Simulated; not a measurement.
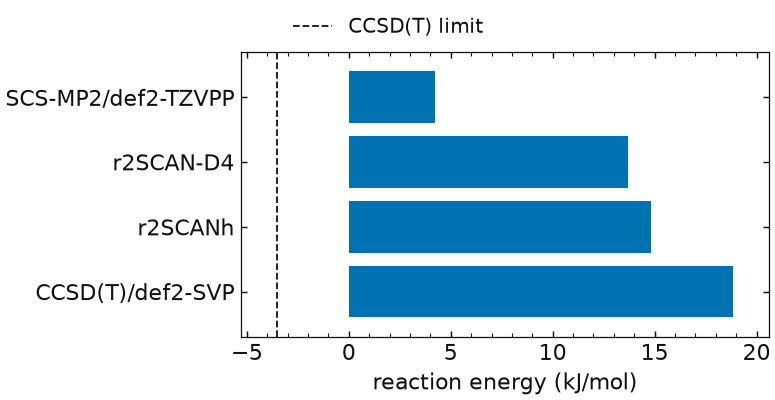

Electronic reaction energy of CHF₃ (FC(F)F) + C₃H₆F₂ (CC(C)(F)F) → C₄H₆F₄ (CC(F)(F)CC(F)F) + HF (F) (SMILES in brackets) at several levels (functionals in def2-TZVPP unless a basis is named), isolated molecules at PBE0-D4 triple-zeta geometries, minima by their frequencies, no zero-point or thermal terms. The line is frozen-core CCSD(T) at the basis limit (MP2 extrapolated from triple and quadruple zeta, plus CCSD(T) less MP2 in a smaller set). No dispersion term is added to r2SCANh. The distance of SCS-MP2/def2-TZVPP and CCSD(T)/def2-SVP to the limit includes basis error. The limit lies 6.6 kJ/mol from CCSD(T)/def2-TZVPP, so the line itself is uncertain by a part of that.

Question: What do zero-point energy and temperature add?

Answer: Zero-point change −4.6 kJ/mol; at 298.15 K and 1 bar the CCSD(T) limit plus thermal terms gives an enthalpy of reaction of −4.4 and a free energy of −0.6 kJ/mol (harmonic PBE0-D4 modes, ideal gas).

Question: What range do the values span, the line included?

Answer: From −3.5 kJ/mol (CCSD(T) limit) to 18.8 kJ/mol (CCSD(T)/def2-SVP).

Note: one conformer of each flexible molecule.
